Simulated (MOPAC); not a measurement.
C3H2F4O: energy and gradient calculation

System: C3H2F4O, SMILES FC(F)C1OC1(F)F.
Method: PM6-ORG, closed shell, dispersion built in (MOPAC 23.2.5).

The geometry: force field.

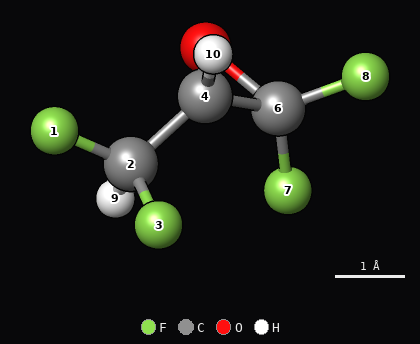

**Figure 1.** The input geometry (ball-and-stick view, seen at a tilt; atoms are numbered from 1 in the order of the input).

**Input (input.mop)**
```
DISP GRADIENTS BONDS 1SCF PM6-ORG THREADS=1 AUX(PRECISION=6)
job C3H2F4O
FC(F)C1OC1(F)F
F -1.579600 1 -1.683000 1 0.390500 1
C -0.379000 1 -1.140100 1 0.221700 1
F 0.286500 1 -1.494900 1 1.318900 1
C -0.375400 1 0.340800 1 0.160400 1
O -0.542100 1 0.904900 1 -1.172000 1
C 0.673800 1 1.077800 1 -0.431400 1
F 1.830900 1 0.427100 1 -0.881200 1
F 1.078700 1 2.326700 1 0.008700 1
H 0.089600 1 -1.587800 1 -0.610300 1
H -1.000300 1 0.777300 1 0.997600 1
```

Launched with:
```bash
mopac input.mop
```

**Output**
```
MOPAC v23.2.5
PM6-ORG CALCULATION RESULTS

 *  PM6-ORG    - The PM6-ORG Hamiltonian to be used
 *  1SCF       - DO 1 SCF AND THEN STOP
 *  THREADS=1  - MULTI-THREADING NOT USED
 *  AUX        - OUTPUT AUXILIARY INFORMATION
 *  GRADIENTS  - ALL GRADIENTS TO BE PRINTED
 *  DISP       - PRINT DISPERSION AND HYDROGEN BOND ENERGIES
 *  BONDS      - FINAL BOND-ORDER MATRIX TO BE PRINTED
DISP GRADIENTS BONDS 1SCF PM6-ORG THREADS=1 AUX(PRECISION=6)
 job C3H2F4O
 FC(F)C1OC1(F)F
   ATOM   CHEMICAL          X               Y               Z
  NUMBER   SYMBOL      (ANGSTROMS)     (ANGSTROMS)     (ANGSTROMS)

     1       F         -1.57960000  *  -1.68300000  *   0.39050000  *
     2       C         -0.37900000  *  -1.14010000  *   0.22170000  *
     3       F          0.28650000  *  -1.49490000  *   1.31890000  *
     4       C         -0.37540000  *   0.34080000  *   0.16040000  *
     5       O         -0.54210000  *   0.90490000  *  -1.17200000  *
     6       C          0.67380000  *   1.07780000  *  -0.43140000  *
     7       F          1.83090000  *   0.42710000  *  -0.88120000  *
     8       F          1.07870000  *   2.32670000  *   0.00870000  *
     9       H          0.08960000  *  -1.58780000  *  -0.61030000  *
    10       H         -1.00030000  *   0.77730000  *   0.99760000  *

          CARTESIAN COORDINATES

    NO.       ATOM           X           Y           Z

     1         F         -1.5796     -1.6830      0.3905
     2         C         -0.3790     -1.1401      0.2217
     3         F          0.2865     -1.4949      1.3189
     4         C         -0.3754      0.3408      0.1604
     5         O         -0.5421      0.9049     -1.1720
     6         C          0.6738      1.0778     -0.4314
     7         F          1.8309      0.4271     -0.8812
     8         F          1.0787      2.3267      0.0087
     9         H          0.0896     -1.5878     -0.6103
    10         H         -1.0003      0.7773      0.9976

           Empirical Formula: C3 H2 O F4  =    10 atoms

      MOLECULAR POINT GROUP   :   C1

      RHF CALCULATION, NO. OF DOUBLY OCCUPIED LEVELS = 24

 -------------------------------------------------------------------------------
 DISP GRADIENTS BONDS 1SCF PM6-ORG THREADS=1 AUX(PRECISION=6)
 job C3H2F4O
 FC(F)C1OC1(F)F

     1SCF WAS SPECIFIED, SO BFGS WAS NOT USED
     SCF FIELD WAS ACHIEVED

                              PM6-ORG CALCULATION

          FINAL HEAT OF FORMATION =       -202.34260 KCAL/MOL =    -846.60144 KJ/MOL

          TOTAL ENERGY            =     -58816.16242 KCAL/MOL = ELECTRONIC ENERGY + CORE-CORE REPULSION
          ENERGY OF ATOMS         =      58625.81682 KCAL/MOL
                              SUM =       -190.34561 KCAL/MOL
          DISPERSION ENERGY       =        -11.99980 KCAL/MOL
          H - H CORRECTION ENERGY =          0.00281 KCAL/MOL
                              SUM =       -202.34260 KCAL/MOL = FINAL HEAT OF FORMATION

          TOTAL ENERGY            =      -2550.51020 EV
          ELECTRONIC ENERGY       =      -7829.08104 EV
          CORE-CORE REPULSION     =       5278.57085 EV
          COSMO AREA              =        127.74 SQUARE ANGSTROMS
          COSMO VOLUME            =        116.18 CUBIC ANGSTROMS

          GRADIENT NORM           =        202.51652          =       64.04135 PER ATOM
          IONIZATION POTENTIAL    =         12.954678 EV
          HOMO LUMO ENERGIES (EV) =        -12.955 -0.913
          NO. OF FILLED LEVELS    =         24
          MOLECULAR WEIGHT        =        130.0418         POINT GROUP:  C1

          MOLECULAR DIMENSIONS (Angstroms)

            Atom       Atom       Distance
            F     8    F     1     4.82597
            F     7    H    10     3.10802
            F     3    O     5     3.08954

          SCF CALCULATIONS        =          1

          WALL-CLOCK TIME         =      0.020 SECONDS
          COMPUTATION TIME        =      0.019 SECONDS

          LARGEST ATOMIC GRADIENTS

          Atom     Label                     Cartesian Gradients           Cartesian Coordinates       |Gradient|
                                           X          Y          Z        X          Y          Z

             6       C                -112.035    -53.477     37.927    0.67380    1.07780   -0.43140    129.808
             4       C                  79.288     -1.053    -51.528   -0.37540    0.34080    0.16040     94.567
             7       F                  60.467    -41.087    -18.306    1.83090    0.42710   -0.88120     75.362
             8       F                  20.006     61.498     28.910    1.07870    2.32670    0.00870     70.838
             9       H                 -12.081     22.834     27.141    0.08960   -1.58780   -0.61030     37.470
             5       O                 -30.456    -14.150     -9.582   -0.54210    0.90490   -1.17200     34.923
             3       F                 -13.813     10.991    -26.992    0.28650   -1.49490    1.31890     32.251
             1       F                  21.422      2.023     -3.263   -1.57960   -1.68300    0.39050     21.763
             2       C                  -8.060     12.323      4.484   -0.37900   -1.14010    0.22170     15.393
            10       H                  -4.737      0.098     11.210   -1.00030    0.77730    0.99760     12.170

       FINAL  POINT  AND  DERIVATIVES

   PARAMETER     ATOM    TYPE            VALUE        GRADIENT
      1          1  F    CARTESIAN X    -1.579600     21.421679  KCAL/ANGSTROM
      2          1  F    CARTESIAN Y    -1.683000      2.022532  KCAL/ANGSTROM
      3          1  F    CARTESIAN Z     0.390500     -3.263366  KCAL/ANGSTROM
      4          2  C    CARTESIAN X    -0.379000     -8.059972  KCAL/ANGSTROM
      5          2  C    CARTESIAN Y    -1.140100     12.323475  KCAL/ANGSTROM
      6          2  C    CARTESIAN Z     0.221700      4.484205  KCAL/ANGSTROM
      7          3  F    CARTESIAN X     0.286500    -13.812911  KCAL/ANGSTROM
      8          3  F    CARTESIAN Y    -1.494900     10.990776  KCAL/ANGSTROM
      9          3  F    CARTESIAN Z     1.318900    -26.991698  KCAL/ANGSTROM
     10          4  C    CARTESIAN X    -0.375400     79.287958  KCAL/ANGSTROM
     11          4  C    CARTESIAN Y     0.340800     -1.052841  KCAL/ANGSTROM
     12          4  C    CARTESIAN Z     0.160400    -51.528289  KCAL/ANGSTROM
     13          5  O    CARTESIAN X    -0.542100    -30.455932  KCAL/ANGSTROM
     14          5  O    CARTESIAN Y     0.904900    -14.149967  KCAL/ANGSTROM
     15          5  O    CARTESIAN Z    -1.172000     -9.582317  KCAL/ANGSTROM
     16          6  C    CARTESIAN X     0.673800   -112.035379  KCAL/ANGSTROM
     17          6  C    CARTESIAN Y     1.077800    -53.477391  KCAL/ANGSTROM
     18          6  C    CARTESIAN Z    -0.431400     37.926680  KCAL/ANGSTROM
     19          7  F    CARTESIAN X     1.830900     60.466943  KCAL/ANGSTROM
     20          7  F    CARTESIAN Y     0.427100    -41.086758  KCAL/ANGSTROM
     21          7  F    CARTESIAN Z    -0.881200    -18.306220  KCAL/ANGSTROM
     22          8  F    CARTESIAN X     1.078700     20.006066  KCAL/ANGSTROM
     23          8  F    CARTESIAN Y     2.326700     61.497616  KCAL/ANGSTROM
     24          8  F    CARTESIAN Z     0.008700     28.909648  KCAL/ANGSTROM
     25          9  H    CARTESIAN X     0.089600    -12.081403  KCAL/ANGSTROM
     26          9  H    CARTESIAN Y    -1.587800     22.834217  KCAL/ANGSTROM
     27          9  H    CARTESIAN Z    -0.610300     27.141056  KCAL/ANGSTROM
     28         10  H    CARTESIAN X    -1.000300     -4.737050  KCAL/ANGSTROM
     29         10  H    CARTESIAN Y     0.777300      0.098341  KCAL/ANGSTROM
     30         10  H    CARTESIAN Z     0.997600     11.210301  KCAL/ANGSTROM

   ATOM   CHEMICAL          X               Y               Z
  NUMBER   SYMBOL      (ANGSTROMS)     (ANGSTROMS)     (ANGSTROMS)

     1       F         -1.57960000  *  -1.68300000  *   0.39050000  *
     2       C         -0.37900000  *  -1.14010000  *   0.22170000  *
     3       F          0.28650000  *  -1.49490000  *   1.31890000  *
     4       C         -0.37540000  *   0.34080000  *   0.16040000  *
     5       O         -0.54210000  *   0.90490000  *  -1.17200000  *
     6       C          0.67380000  *   1.07780000  *  -0.43140000  *
     7       F          1.83090000  *   0.42710000  *  -0.88120000  *
     8       F          1.07870000  *   2.32670000  *   0.00870000  *
     9       H          0.08960000  *  -1.58780000  *  -0.61030000  *
    10       H         -1.00030000  *   0.77730000  *   0.99760000  *

                             CARTESIAN COORDINATES

   1    F       -1.579600000    -1.683000000     0.390500000
   2    C       -0.379000000    -1.140100000     0.221700000
   3    F        0.286500000    -1.494900000     1.318900000
   4    C       -0.375400000     0.340800000     0.160400000
   5    O       -0.542100000     0.904900000    -1.172000000
   6    C        0.673800000     1.077800000    -0.431400000
   7    F        1.830900000     0.427100000    -0.881200000
   8    F        1.078700000     2.326700000     0.008700000
   9    H        0.089600000    -1.587800000    -0.610300000
  10    H       -1.000300000     0.777300000     0.997600000

           Empirical Formula: C3 H2 O F4  =    10 atoms

      MOLECULAR POINT GROUP   :   C1

                  EIGENVALUES
 -42.15349 -41.98448 -41.90901 -41.85098 -40.56714 -27.19675 -24.81762 -22.27165
 -20.52241 -19.90599 -19.00561 -18.66765 -18.03515 -16.98810 -16.35867 -16.03003
 -15.91055 -15.59315 -15.47559 -15.20814 -14.95000 -14.12107 -13.53999 -12.95468
  -0.91282   0.03159   0.30928   0.63007   1.08425   1.58844   1.84302   1.92727
   3.82302   4.35290

              NET ATOMIC CHARGES AND DIPOLE CONTRIBUTIONS

  ATOM NO.   TYPE          CHARGE      No. of ELECS.   s-Pop       p-Pop
    1          F          -0.216252        7.2163     1.97727     5.23898
    2          C           0.454383        3.5456     1.03341     2.51221
    3          F          -0.233964        7.2340     1.97733     5.25664
    4          C          -0.041976        4.0420     1.04535     2.99662
    5          O          -0.396438        6.3964     1.95585     4.44059
    6          C           0.629201        3.3708     1.01953     2.35127
    7          F          -0.207952        7.2080     1.98412     5.22383
    8          F          -0.184626        7.1846     1.98310     5.20152
    9          H           0.060404        0.9396     0.93960
   10          H           0.137221        0.8628     0.86278
 DIPOLE           X         Y         Z       TOTAL
 POINT-CHG.     0.217    -0.033     0.845     0.873
 HYBRID        -0.219     0.186    -0.267     0.392
 SUM           -0.002     0.153     0.577     0.597

          ATOMIC ORBITAL ELECTRON POPULATIONS

     Atom    s        px        py        pz
    1  F   1.97727   1.43357   1.84790   1.95752
    2  C   1.03341   0.75690   0.89695   0.85835
    3  F   1.97733   1.80228   1.92562   1.52874
    4  C   1.04535   1.05797   1.03700   0.90165
    5  O   1.95585   1.40367   1.76103   1.27588
    6  C   1.01953   0.74244   0.76731   0.84152
    7  F   1.98412   1.49882   1.81671   1.90831
    8  F   1.98310   1.90505   1.40615   1.89033
    9  H   0.93960
   10  H   0.86278

          BONDING CONTRIBUTION OF EACH M.O.

  0.1436  0.2017  0.1459  0.1519  0.6671  1.6734  1.6283  1.6808  1.5213  1.3735
  1.4505  1.2416  0.9179  0.9353  1.0379  0.0622  0.0629  0.3228  0.5993  0.3623
  0.8352  0.7797  1.2941  0.6602 -2.1685 -1.9753 -1.9988 -1.9636 -1.9778 -1.8641
 -1.8710 -1.9695 -1.9569 -2.0039

            (VALENCIES)   BOND ORDERS

     1  F     (1.041)     2  C 0.952     3  F 0.050     4  C 0.018     6  C 0.010

     2  C     (3.857)     4  C 0.973     9  H 0.972     1  F 0.952     3  F 0.932     5  O 0.018

     3  F     (1.023)     2  C 0.932     1  F 0.050     4  C 0.018     5  O 0.015

     4  C     (3.918)     6  C 0.995     2  C 0.973    10  H 0.956     5  O 0.914     7  F 0.021     8  F 0.020
                          1  F 0.018     3  F 0.018

     5  O     (1.994)     6  C 0.945     4  C 0.914     8  F 0.044     7  F 0.044     2  C 0.018     3  F 0.015

     6  C     (3.831)     4  C 0.995     8  F 0.947     5  O 0.945     7  F 0.926     1  F 0.010

     7  F     (1.044)     6  C 0.926     8  F 0.047     5  O 0.044     4  C 0.021

     8  F     (1.065)     6  C 0.947     7  F 0.047     5  O 0.044     4  C 0.020

     9  H     (0.996)     2  C 0.972

    10  H     (0.981)     4  C 0.956

 *                    *
 * JOB ENDED NORMALLY *
 *                    *

 TOTAL JOB TIME:             0.02 SECONDS

 == MOPAC DONE ==
```

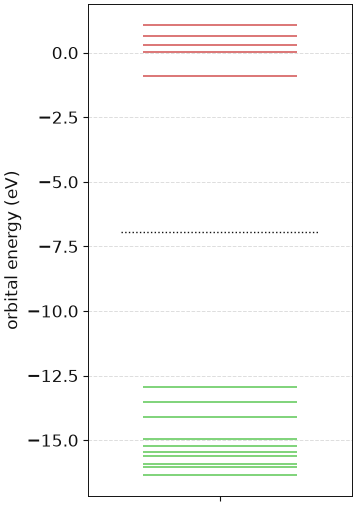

**Figure 2.** Orbital energies near the frontier; the dotted line parts filled from empty levels, and levels within 0.02 eV of each other stand side by side. Highest filled −12.95 eV, lowest empty −0.91 eV, 12.04 eV apart.

**Key numbers**

| quantity | value |
| --- | --- |
| outcome | converged |
| total energy | −93.729521 hartree |
| dispersion energy | −0.019123 hartree |
| heat of formation | −202.34 kcal/mol |
| basis functions | 34 |
| largest force | 5.629 eV/Å |
| HOMO | −12.96 eV |
| LUMO | −0.91 eV |
| dipole moment | 0.60 D |
| hardware | 1 thread of Arm Neoverse N1, 98 GiB of memory available, shared host |
| peak memory | 0.12 GiB |

**Notes**

MOPAC's energies along a path are heats of formation.
